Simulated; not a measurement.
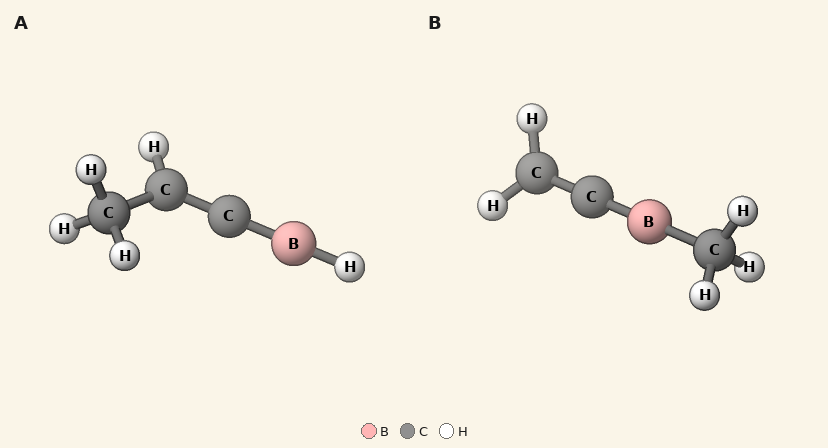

2 stationary structures of one formula. Geometries: PBE0-D4/def2-TZVP. Electronic energies: PBE-D4/def2-TZVPP, without zero-point energy. No frequency run is at hand to confirm each as a minimum. Each is one conformer, not always the lowest.

### Rank them by energy, lowest first.

B is lowest; A lies 35.5 kJ/mol above it.

Give E(B) − E(A) in kJ/mol at these levels too: B3LYP-D4/def2-TZVPP; RHF-CCSD(T) (frozen core)/def2-TZVPP; PBE0-D4/def2-TZVPP; ωB97M-V/def2-TZVPP; PBE-D4/def2-TZVPP; PBE0-D4/def2-TZVP; r2SCAN-D4/def2-TZVPP.

| level | E(B) − E(A) (kJ/mol) |
| --- | --- |
| B3LYP-D4/def2-TZVPP | −34.8 |
| RHF-CCSD(T) (frozen core)/def2-TZVPP | −33.8 |
| PBE0-D4/def2-TZVPP | −36.3 |
| ωB97M-V/def2-TZVPP | −36.4 |
| PBE-D4/def2-TZVPP | −35.5 |
| PBE0-D4/def2-TZVP | −35.9 |
| r2SCAN-D4/def2-TZVPP | −36.0 |

Run times: 14 timed runs behind this (inputs of 9 atoms) took 0.75 to 48 s of wall time each (median 2.5 s), on 2 threads of AMD EPYC 9B45 or Arm Neoverse V2. The hosts were shared with other jobs. The program was a development build.
